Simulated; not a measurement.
## Electronic structure of C2H4GaNaO in real space

Input file:

```
crystal:
  periodic: [false, false, false]
  atoms:
    - {symbol: C, position_ang: [0.695673, -0.940743, -0.419765]}
    - {symbol: C, position_ang: [-0.583969, -0.792287, -0.048125]}
    - {symbol: Ga, position_ang: [-2.061653, -0.614265, -1.403824]}
    - {symbol: Na, position_ang: [-4.688005, -0.305753, -2.117833]}
    - {symbol: O, position_ang: [-3.654127, -0.434125, -0.284719]}
    - {symbol: H, position_ang: [0.985101, -0.970593, -1.479506]}
    - {symbol: H, position_ang: [1.526116, -1.040751, 0.293209]}
    - {symbol: H, position_ang: [-0.784700, -0.772920, 1.036753]}
    - {symbol: H, position_ang: [-3.532216, -0.452725, 0.671226]}
basis:
  gaussian: {orbitals: def2-TZVPD}
magnetization: {spin_polarized: false, initial_magnetization: 0}
hamiltonian: {xc: {name: PBE0}}
output: {forces: true, orbitals: {seedname: orbitals}}
```

Command:

```sh
dft run input.yaml --threads 2 --pin off --max-ram 4350MiB --events-out events.jsonl --progress --plain --runs-dir runs
```

Geometry: PBE0-D3(BJ)/def2-SVP.

These are results of an electronic-structure code, isolated molecule in a Gaussian basis; Kohn-Sham density functional theory, functional PBE0, not measurements.

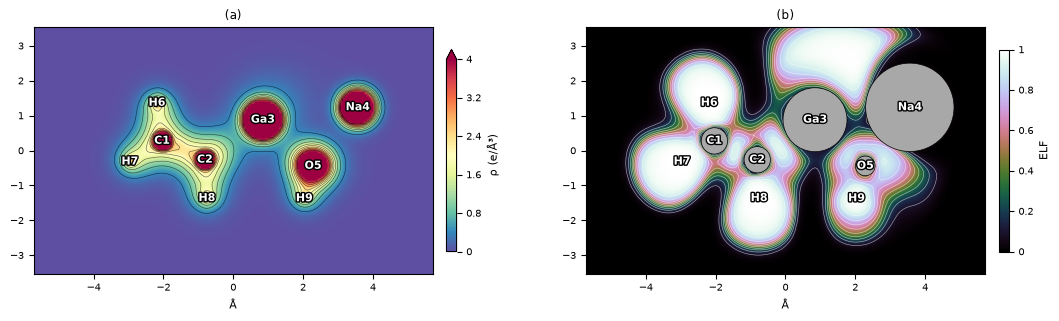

Figure 1. (a) total electron density; (b) ELF on the molecular plane. Grey discs cover the atomic cores in the ELF map.

Question: Read the bonding off the picture.

Answer: The plane passes through C, Ga, Na, O and H nuclei. C–C (1.34 Å): ρ at the midpoint is about 2.3 e/Å³; the ELF peaks at about 0.90 between the atoms; a short, multiple covalent bond. Ga–O (1.95 Å): the density is about 0.61 e/Å³ at the midpoint; the ELF peaks at about 0.85 in the valence shell of O, 0.6 Å from its nucleus, and is about 0.20 at the midpoint. C–Ga (2.01 Å): ρ is about 0.72 e/Å³ halfway; the ELF peaks at about 0.95 in the valence shell of C, 0.7 Å from its nucleus, and is about 0.55 at the midpoint. Na–O (2.11 Å): ρ is about 0.26 e/Å³ halfway; the ELF peaks at about 0.85 in the valence shell of O, 0.6 Å from its nucleus, and is about 0.10 at the midpoint; an ionic contact with no shared pair. Na–Ga (2.74 Å): the density is about 0.15 e/Å³ at the midpoint; the ELF is about 0.25 at the midpoint.

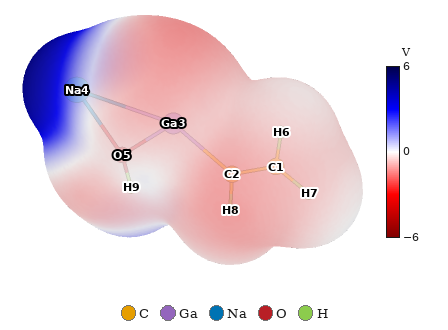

Figure 2. The electrostatic potential painted on the density surface at 0.001 e/bohr³, seen at a tilt; the colour scale runs from red (negative) to blue (positive).

Question: Where is the surface potential most negative and most positive?

Answer: The most negative region (about −1.3 V, or −30 kcal/mol for a unit charge) lies over H6, the most positive (about +5.0 V, or +115 kcal/mol for a unit charge) over Na4.

Question: What dipole moment does the calculation give?

Answer: Its dipole moment is 6.05 D.

Run time: the run behind this (9 atoms in its input) took 4.8 s of wall time on 2 threads of AMD EPYC 9R45 (Zen 5). The host was shared, and the program was a development build.
